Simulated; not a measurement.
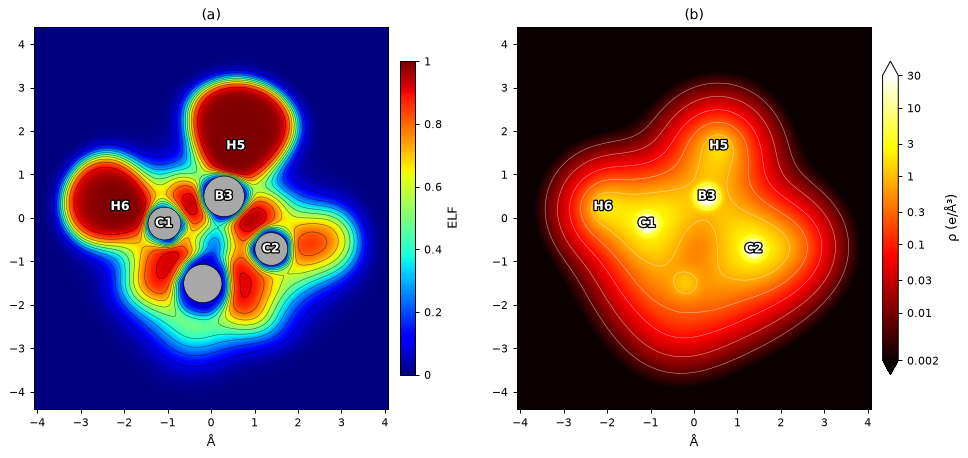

*C2H5BSi. (a) ELF; (b) electron density on the plane of atoms C1, B3 and C2. Grey discs cover the atomic cores in the ELF map.*

Geometry: PBE0-D3(BJ)/pcseg-1.

Method: unnamed code, isolated molecule in a Gaussian basis; Kohn-Sham density functional theory, functional PBE0.

Input

```
crystal:
  periodic: [false, false, false]
  atoms:
    - {symbol: C, position_ang: [-2.046965, -0.681874, -2.442848]}
    - {symbol: C, position_ang: [-1.190576, 0.435739, -0.343561]}
    - {symbol: B, position_ang: [-1.103945, -0.889900, -1.281639]}
    - {symbol: Si, position_ang: [-1.893834, 0.977036, -1.969934]}
    - {symbol: H, position_ang: [-0.279827, -1.758587, -1.156090]}
    - {symbol: H, position_ang: [-2.349055, -1.281653, -3.294979]}
    - {symbol: H, position_ang: [-1.782885, 2.268901, -2.718560]}
    - {symbol: H, position_ang: [-1.936080, 0.362255, 0.455903]}
    - {symbol: H, position_ang: [-0.263569, 0.865567, 0.051820]}
basis:
  gaussian:
    orbitals: def2-TZVPD
output:
  forces: true
  orbitals: {seedname: orbitals}
hamiltonian:
  xc: pbe0
```

Run with:

```sh
dft run input.yaml --threads 2 --pin off --max-ram 4350MiB --events-out events.jsonl --progress --plain --runs-dir runs
```

**What do the fields say about this system?**

- The plane passes through C, B and H nuclei.
- C–B (1.51 Å): ρ is about 1.5 e/Å³ halfway; the ELF peaks at about 0.95 between the atoms; localised, covalent bonding.
- C–H (1.08 Å): ρ is about 2 e/Å³ halfway; the ELF climbs to about 1 towards the hydrogen, as it does in any bond to H; an ordinary covalent bond to hydrogen.
- C–B (1.63 Å): ρ at the midpoint is about 1.2 e/Å³; the ELF peaks at about 0.95 between the atoms (a covalent bond).
- B–H (1.20 Å): ρ is about 1.2 e/Å³ halfway; the ELF climbs to about 1 towards the hydrogen (a covalent bond by its length).

Timing: the run behind this (9 atoms in its input) took 3 s of wall time on 2 threads of Intel Xeon Platinum 8488C (Sapphire Rapids). The host was shared, and the program was a development build.
